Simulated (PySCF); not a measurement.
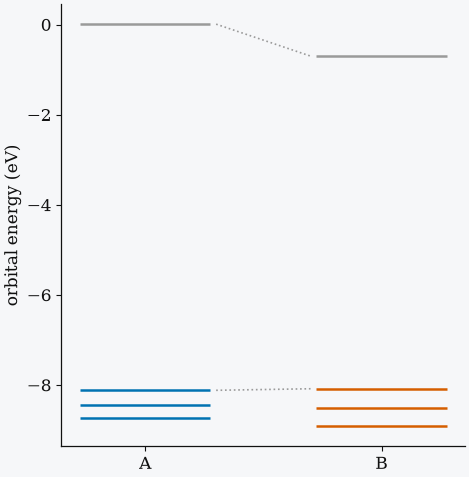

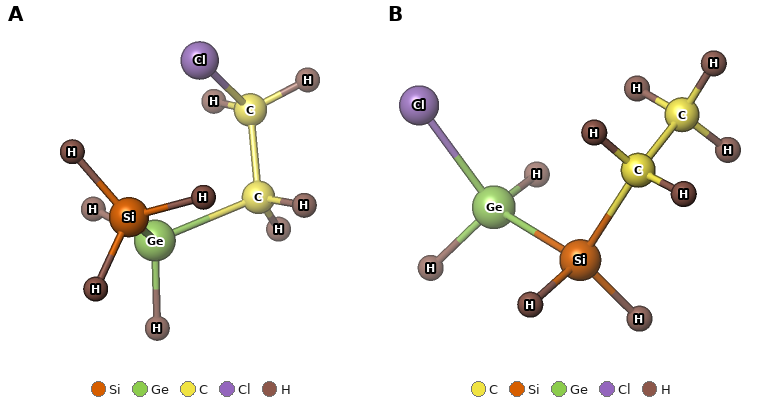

Related molecules: A is C₂H₉ClGeSi, SMILES [SiH3][GeH2][CH2]CCl, singlet; B is C₂H₉ClGeSi, SMILES CC[SiH2][GeH2][Cl], singlet. Frontier orbital energies, PBE0/def2-SVPD with PySCF, at a GFN2-xTB geometry (no frequency check); drawn are at most three filled levels and, in grey, the LUMO with any level within 0.03 eV of it; dotted lines join the HOMOs and the LUMOs.

Q: What does the change do to the frontier levels?

A: From A to B the HOMO hardly moves and the LUMO falls by 0.71 eV, so the separation goes from 8.13 to 7.38 eV.

Limits of at least one run: empty levels above zero depend strongly on the basis; one conformer of a flexible molecule; the tight-binding geometry is rougher than a DFT one and adds to the error.

Of two timed runs behind this (TDDFT PBE0/def2-SVPD; inputs of 14 atoms), the shorter took 46 s of wall time and the longer 48 s, on one thread of Arm Neoverse V1. The hosts were shared with other jobs, which can slow a run.
